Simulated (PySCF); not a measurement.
**Run report: C4H9FSi, NMR shielding calculation**

- system: C4H9FSi
- method: GIAO WP04/6-311G** NMR shielding, non-relativistic, gas phase (PySCF 2.14.0)

The geometry comes from this level: GFN2-xTB. Figures and captions count atoms from 1; the log counts them from 0 in places.

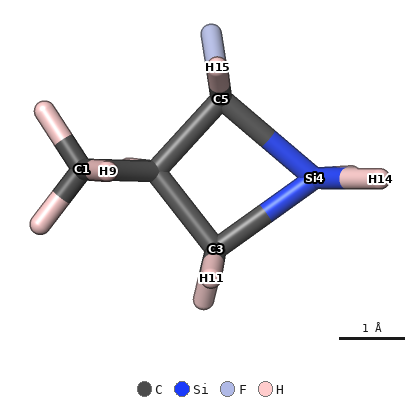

**Figure 1.** The structure (stick view, seen at a tilt; atoms are numbered from 1 in the order of the input).

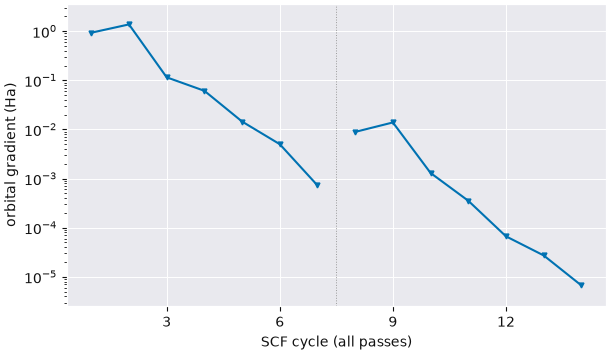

**Figure 2.** Convergence of the self-consistent field: orbital gradient against the SCF cycle. The dotted line marks the change from a coarse to the final integration grid. The first 7 cycles use a coarse grid, the final grid takes over at cycle 8, and the field converges after 14 cycles in all.

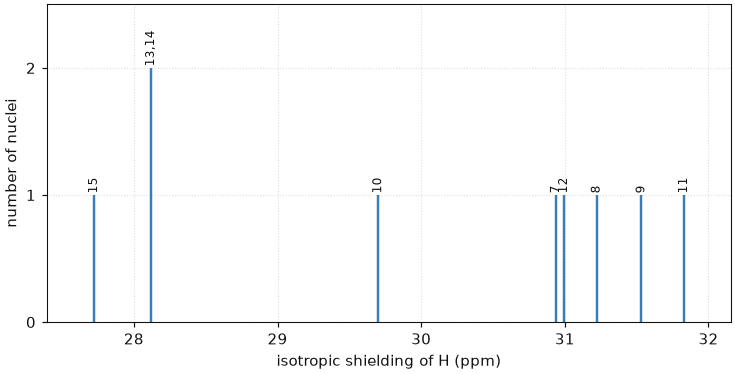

**Figure 3.** Isotropic shieldings of the hydrogen nuclei in this fixed geometry, labelled by atom number; shielding grows to the right, so chemical shift grows to the left. The least shielded is H15 (27.7 ppm), the most shielded H11 (31.8 ppm).

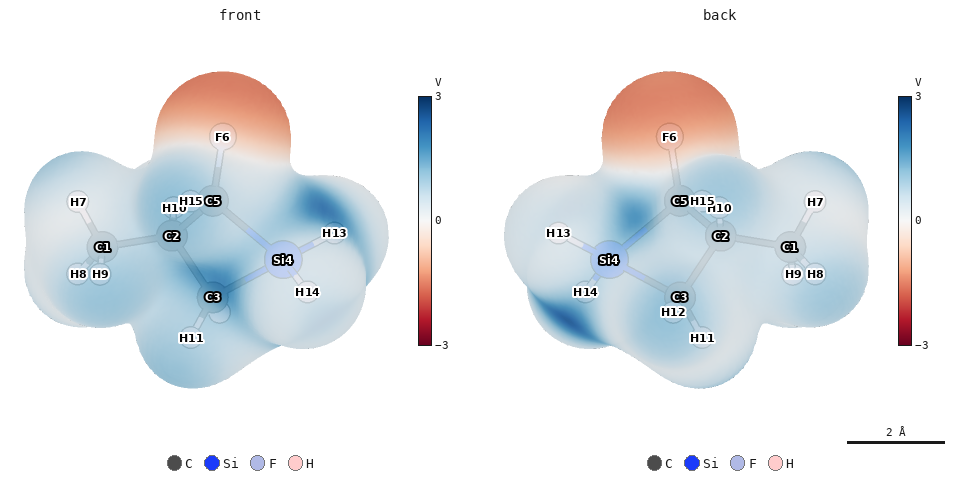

**Figure 4.** The electrostatic potential painted on the density surface at 0.004 e/bohr³, seen at a tilt and from behind; the colour scale runs from red (negative) to blue (positive). Its dipole moment is 2.06 D.

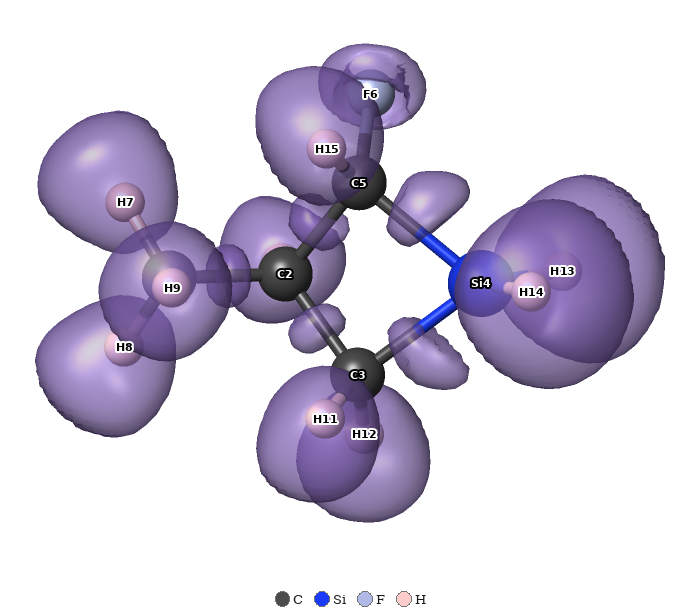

**Figure 5.** Isosurface of the electron localisation function at 0.85 (purple), seen face on. Core shells and regions of very low density are left out.

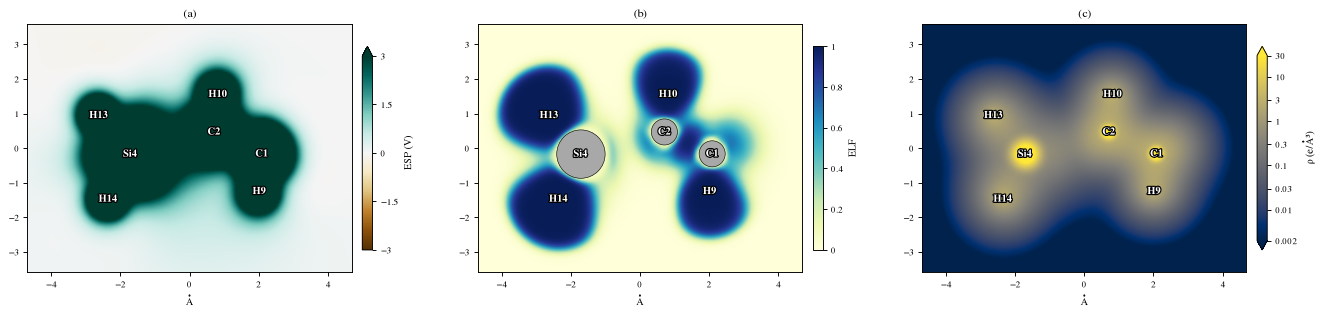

**Figure 6.** (a) molecular electrostatic potential; (b) ELF; (c) electron density on the plane of atoms C2, C1 and H9. Grey discs, where drawn, cover atomic cores. C–H (1.09 Å): ρ at the midpoint is about 2 e/Å³; the ELF climbs to about 1 towards the hydrogen, as it does in any bond to H; a covalent bond by its length. Si–H (1.46 Å): ρ at the midpoint is about 0.85 e/Å³; the ELF climbs to about 1 towards the hydrogen. The potential has no marked negative region in this plane.

These pictures come from the run below.

## The input
```
{"job": {"kind": "nmr", "xc": "WP04", "basis": "6-311G**", "pop": false}, "charge": 0, "multiplicity": 1}
C     -1.833557    -0.287036    -0.150380
C     -0.486675     0.413960    -0.122752
C      0.542900    -0.118878    -1.147561
Si     1.943295    -0.088419     0.153810
C      0.328459     0.204367     1.168409
F      0.287383     1.298753     2.017320
H     -2.482652     0.101374     0.632126
H     -2.321583    -0.131876    -1.110902
H     -1.707069    -1.357775     0.003001
H     -0.632093     1.487938    -0.260822
H      0.278245    -1.120945    -1.482913
H      0.639299     0.502832    -2.034339
H      2.821430     1.074994     0.118540
H      2.655720    -1.332700     0.432760
H     -0.037517    -0.638598     1.761791
```

The first line tells a small driver script what to run in PySCF; the rest is the geometry in Å.

Command:
```bash
OMP_NUM_THREADS=1 python <driver script> task.json out
```

## Output
```
coarse grid: 12640 points
cycle   1  E = -556.1499019913  dE =  4.348e-01  |g| = 9.314e-01  |ddm| = 2.984e+00
cycle   2  E = -555.9548397149  dE =  1.951e-01  |g| = 1.375e+00  |ddm| = 1.722e+00
cycle   3  E = -556.3128329175  dE = -3.580e-01  |g| = 1.151e-01  |ddm| = 1.180e+00
cycle   4  E = -556.3144111460  dE = -1.578e-03  |g| = 6.120e-02  |ddm| = 1.025e-01
cycle   5  E = -556.3151817384  dE = -7.706e-04  |g| = 1.449e-02  |ddm| = 5.431e-02
cycle   6  E = -556.3152275887  dE = -4.585e-05  |g| = 5.009e-03  |ddm| = 1.558e-02
cycle   7  E = -556.3152330882  dE = -5.500e-06  |g| = 7.261e-04  |ddm| = 3.250e-03
final grid: 116712 points
cycle   8  E = -556.3184172692  dE = -5.422e-05  |g| = 8.917e-03  |ddm| = 3.668e-02
cycle   9  E = -556.3183940841  dE =  2.319e-05  |g| = 1.388e-02  |ddm| = 1.484e-02
cycle  10  E = -556.3184341946  dE = -4.011e-05  |g| = 1.300e-03  |ddm| = 9.709e-03
cycle  11  E = -556.3184344837  dE = -2.891e-07  |g| = 3.536e-04  |ddm| = 1.000e-03
cycle  12  E = -556.3184345092  dE = -2.552e-08  |g| = 6.675e-05  |ddm| = 2.809e-04
cycle  13  E = -556.3184345103  dE = -1.067e-09  |g| = 2.727e-05  |ddm| = 8.774e-05
cycle  14  E = -556.3184345104  dE = -1.480e-10  |g| = 6.678e-06  |ddm| = 2.102e-05
converged SCF energy = -556.3184345104

GIAO shielding tensors (ppm)
atom      isotropic    diamagn.    paramagn.     s11        s22        s33       span
  0 C      155.153     246.864     -91.711    141.831    146.396    177.231     35.399
  1 C      134.418     250.085    -115.667    115.781    132.630    154.844     39.063
  2 C      166.051     253.189     -87.139    149.407    156.043    192.702     43.295
  3 Si     375.632     883.141    -507.509    346.110    369.493    411.292     65.182
  4 C       80.293     251.752    -171.460     40.093     70.163    130.622     90.529
  5 F      391.819     472.629     -80.810    325.703    391.602    458.152    132.449
  6 H       30.937      30.075       0.862     27.104     28.850     36.857      9.753
  7 H       31.221      30.068       1.153     27.416     29.104     37.143      9.727
  8 H       31.533      31.522       0.011     28.677     30.303     35.618      6.940
  9 H       29.700      32.691      -2.991     27.567     29.411     32.121      4.554
 10 H       31.829      32.620      -0.791     28.678     30.742     36.066      7.388
 11 H       30.993      31.456      -0.463     27.829     28.300     36.849      9.020
 12 H       28.117      30.457      -2.340     25.745     26.207     32.399      6.654
 13 H       28.119      30.333      -2.214     25.519     25.722     33.116      7.597
 14 H       27.721      32.168      -4.446     25.380     27.114     30.670      5.291
```

## Results in brief

| quantity | value |
| --- | --- |
| outcome | converged |
| total energy | −556.318435 hartree |
| HOMO | −8.75 eV |
| LUMO | −1.48 eV |
| dipole moment | 2.06 D |
| isotropic shielding, C | 80.3 to 166.1 ppm |
| isotropic shielding, Si | 375.6 ppm |
| isotropic shielding, F | 391.8 ppm |
| isotropic shielding, H | 27.7 to 31.8 ppm |
| hardware | 1 CPU thread, shared host |
| wall time | 36 s |
| peak memory | 0.74 GiB |

## Remarks

Settings noted for this run: WP04/6-311G**.

Hardware: one thread of Intel Xeon Platinum 8488C. The machine was shared with other jobs.
